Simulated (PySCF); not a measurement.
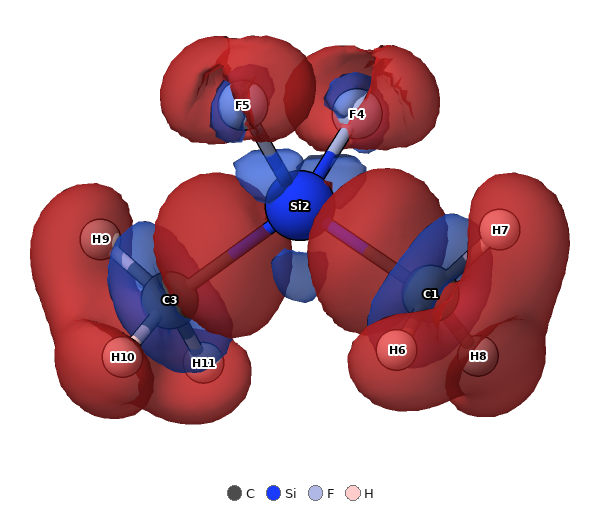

C2H6F2Si, SMILES `C[Si](C)(F)F`. Fukui function f⁻ = ρ(N) − ρ(N−1) at fixed geometry, surfaces at ±0.02 e/Å³ (red positive, blue negative).

Level of theory: PBE0/def2-TZVP (PySCF), at a geometry from GFN2-xTB. No frequency check shows the geometry to be a minimum.

Coordinates in Å:

```
C1      -1.6093    0.9747   -0.0023
Si2      0.0000   -0.0066   -0.0007
C3       1.6095    0.9746    0.0022
F4       0.0023   -1.0367   -1.2347
F5      -0.0021   -1.0359    1.2360
H6      -1.6922    1.6109    0.8737
H7      -2.4648    0.3041    0.0017
H8      -1.6917    1.6084   -0.8790
H9       2.4651    0.3040   -0.0013
H10      1.6881    1.6127    0.8785
H11      1.6925    1.6102   -0.8742
```

Q: Which atoms respond most to the removal of an electron?

A: f⁻ (Hirshfeld-condensed) is largest on C1 and C3 (0.15 each), Si2 (0.14) and F4 and F5 (0.09 each); the vertical ionisation energy is 11.17 eV (the stability of the cation's solution wasn't checked). Condensed values hint at sites of electrophilic attack but needn't mark the atom that reacts. Shares this close don't rank the sites. Orbital relaxation makes it negative in places (0.20 e in all).

```json
{"atom": "C1", "f⁻": "+0.15", "charge": "−0.21"}
{"atom": "Si2", "f⁻": "+0.14", "charge": "+0.53"}
{"atom": "C3", "f⁻": "+0.15", "charge": "−0.21"}
{"atom": "F4", "f⁻": "+0.09", "charge": "−0.21"}
{"atom": "F5", "f⁻": "+0.09", "charge": "−0.21"}
{"atom": "H6", "f⁻": "+0.06", "charge": "+0.05"}
{"atom": "H7", "f⁻": "+0.07", "charge": "+0.06"}
{"atom": "H8", "f⁻": "+0.06", "charge": "+0.05"}
{"atom": "H9", "f⁻": "+0.07", "charge": "+0.06"}
{"atom": "H10", "f⁻": "+0.06", "charge": "+0.05"}
{"atom": "H11", "f⁻": "+0.06", "charge": "+0.05"}
```

Run time: 94 s on 1 thread of Arm Neoverse V1 (shared host), peak memory 0.84 GiB.
